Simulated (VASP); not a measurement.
# Electron bands of 1T-PtTe₂ monolayer, by element

1T-PtTe₂ monolayer, a = 3.968 Å in the plane. Calculated in VASP with the PBE functional (a plane-wave cutoff of 350 eV and 9 × 9 × 1 k-points). The size of the dots shows how much of each state lies on each element, as shares of the weight projected on atoms.

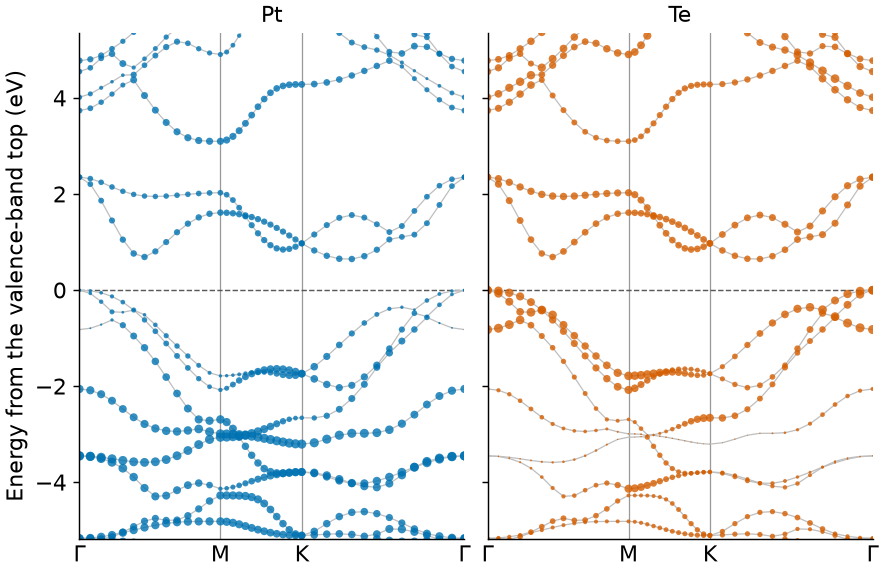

At the valence-band top, at Γ, 88 % of the weight lies on Te and 12 % on Pt. At the conduction-band bottom, between K and Γ (about 31 % of the way from K), 50 % of the weight lies on Pt and 50 % on Te. Along this path the valence-band top lies at Γ and the conduction-band bottom between K and Γ (about 31 % of the way from K). That makes an indirect gap of 0.65 eV. Vertical transitions start at 1.18 eV, between Γ and M (about 38 % of the way from Γ). Spin–orbit coupling is left out.

The run (VASP, SCF and bands, PBE+D3(BJ), Te2Pt, 3 atoms, k-mesh 9×9×1, cutoff 350 eV) took 11 s on 4 MPI ranks of Intel Xeon 6975P-C (Granite Rapids), shared host.
